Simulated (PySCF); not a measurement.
Excited-state calculation, with input and output: C5H9NO

System: C5H9NO, SMILES CC(=O)N=C(C)C.
Method: TDDFT CAM-B3LYP/def2-SVPD, vertical, IEF-PCM chloroform (non-equilibrium linear response), core orbitals frozen in the response (PySCF 2.14.0).

The geometry comes from this level: PBE0-D3(BJ)/def2-SVP. It belongs to a series of runs on one base structure; here: solvent chloroform.

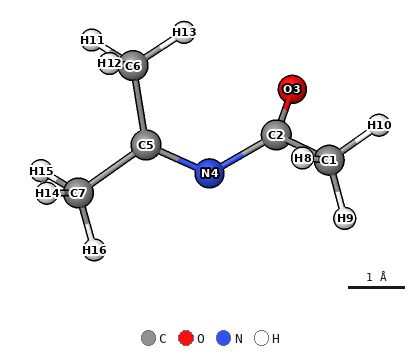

**Figure 1.** The structure as given in the input (ball-and-stick view, seen at a tilt; atoms are numbered from 1 in the order of the input).

**The input**
```
{"job": {"kind": "uv", "xc": "CAM-B3LYP", "basis": "def2-SVPD", "solvent": "chloroform", "nstates": 6, "ntriplets": 0}, "charge": 0, "multiplicity": 1}
C      2.551033     0.638906    -0.008861
C      1.476834    -0.414481    -0.106109
O      1.605276    -1.438979    -0.736338
N      0.368310    -0.149167     0.688255
C     -0.809478     0.062879     0.258276
C     -1.185379     0.159936    -1.194160
C     -1.920152     0.249889     1.247053
H      2.138314     1.636003    -0.225744
H      2.942067     0.669080     1.019391
H      3.361918     0.399885    -0.707198
H     -2.023595    -0.520820    -1.409969
H     -1.540555     1.178319    -1.421365
H     -0.351751    -0.097283    -1.858744
H     -2.417291     1.221567     1.093663
H     -2.689829    -0.526079     1.104889
H     -1.532096     0.193926     2.271136
```

The first line tells a small driver script what to run in PySCF; the rest is the geometry in Å.

Run as:
```bash
OMP_NUM_THREADS=1 python <driver script> task.json out
```

**Output**
```
coarse grid: 13160 points
cycle   1  E = -325.3367163181  dE =  9.661e-01  |g| = 8.444e-01  |ddm| = 6.106e+00
cycle   2  E = -325.1676785024  dE =  1.690e-01  |g| = 1.312e+00  |ddm| = 3.109e+00
cycle   3  E = -325.4838008219  dE = -3.161e-01  |g| = 1.167e-01  |ddm| = 1.899e+00
cycle   4  E = -325.4860643617  dE = -2.264e-03  |g| = 6.144e-02  |ddm| = 3.275e-01
cycle   5  E = -325.4867971513  dE = -7.328e-04  |g| = 1.864e-02  |ddm| = 1.532e-01
cycle   6  E = -325.4868750066  dE = -7.786e-05  |g| = 3.563e-03  |ddm| = 3.604e-02
cycle   7  E = -325.4868797796  dE = -4.773e-06  |g| = 1.001e-03  |ddm| = 1.232e-02
final grid: 126592 points
cycle   8  E = -325.5520809067  dE = -3.266e-05  |g| = 3.422e-03  |ddm| = 8.597e-02
cycle   9  E = -325.5520809742  dE = -6.754e-08  |g| = 3.706e-03  |ddm| = 1.364e-02
cycle  10  E = -325.5520838174  dE = -2.843e-06  |g| = 7.743e-04  |ddm| = 5.561e-03
cycle  11  E = -325.5520839267  dE = -1.093e-07  |g| = 1.954e-04  |ddm| = 1.019e-03
cycle  12  E = -325.5520839350  dE = -8.339e-09  |g| = 6.344e-05  |ddm| = 5.237e-04
cycle  13  E = -325.5520839360  dE = -9.699e-10  |g| = 1.758e-05  |ddm| = 1.429e-04
```

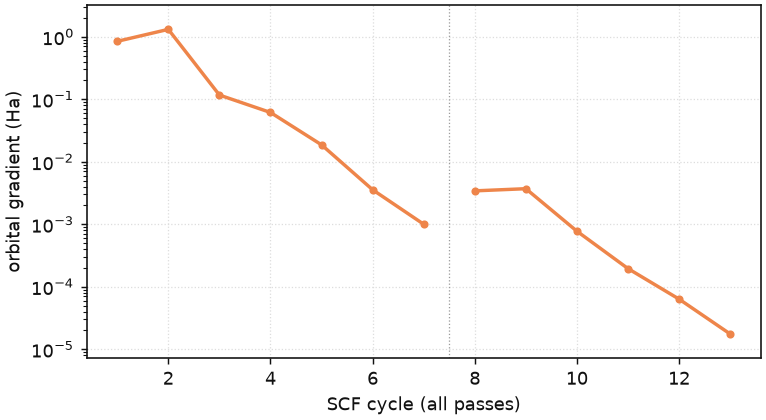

**Figure 2.** Convergence of the self-consistent field: orbital gradient against the SCF cycle. The dotted line marks the change from a coarse to the final integration grid. The first 7 cycles use a coarse grid, the final grid takes over at cycle 8, and the field converges after 13 cycles in all.

```
converged SCF energy = -325.5520839360

Static polarisability (au): isotropic 89.033, principal 73.192 84.113 109.794

Singlet excitations
state   eV       nm        f      main configurations
  1   4.8488    255.7   0.00983   H->L 0.87
  2   5.5135    224.9   0.00139   H-1->L 0.35, H->L+2 0.30, H->L+1 0.22
  3   6.7611    183.4   0.17406   H-1->L 0.50, H->L+1 0.30, H->L+2 0.11
  4   7.0413    176.1   0.19802   H-2->L 0.73, H-2->L+2 0.08
  5   7.3093    169.6   0.04290   H-1->L+1 0.26, H-1->L+2 0.21, H->L+1 0.18
  6   7.3488    168.7   0.02463   H->L+2 0.28, H->L+1 0.20, H-1->L+1 0.16
```

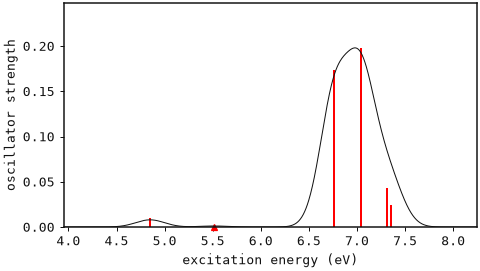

**Figure 3.** Computed excitations as sticks (degenerate states added up, dark ones marked on the axis), with a Gaussian envelope of 0.35 eV full width at half maximum, scaled to the tallest. Of the 6 states the lowest lies at 4.85 eV (f = 0.010); the strongest line is at 7.04 eV, or 176 nm (f = 0.198).

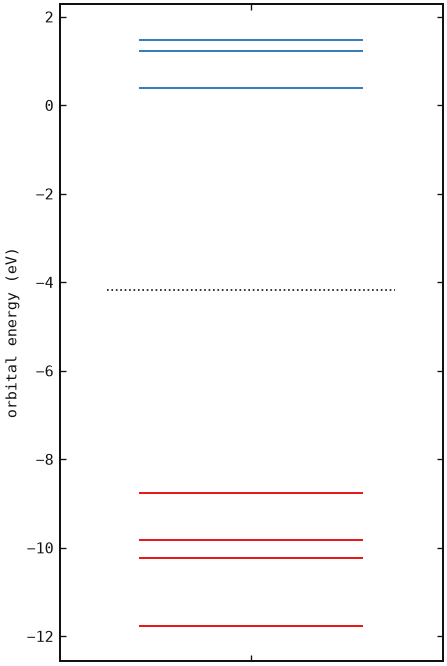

**Figure 4.** Orbital energies near the frontier; the dotted line parts filled from empty levels, and levels within 0.02 eV of each other stand side by side. Highest filled −8.76 eV, lowest empty 0.39 eV, 9.15 eV apart.

**Key numbers**

- outcome: converged
- total energy: −325.552084 hartree
- HOMO: −8.76 eV
- LUMO: 0.39 eV
- dipole moment: 4.73 D
- mean polarisability: 89.03 a.u.
- lowest excitation: 4.85 eV
- hardware: 1 CPU thread, shared host
- wall time: 25 s
- peak memory: 1.1 GiB

Hardware used: one thread of Intel Xeon 6975P-C. The machine was shared with other jobs.
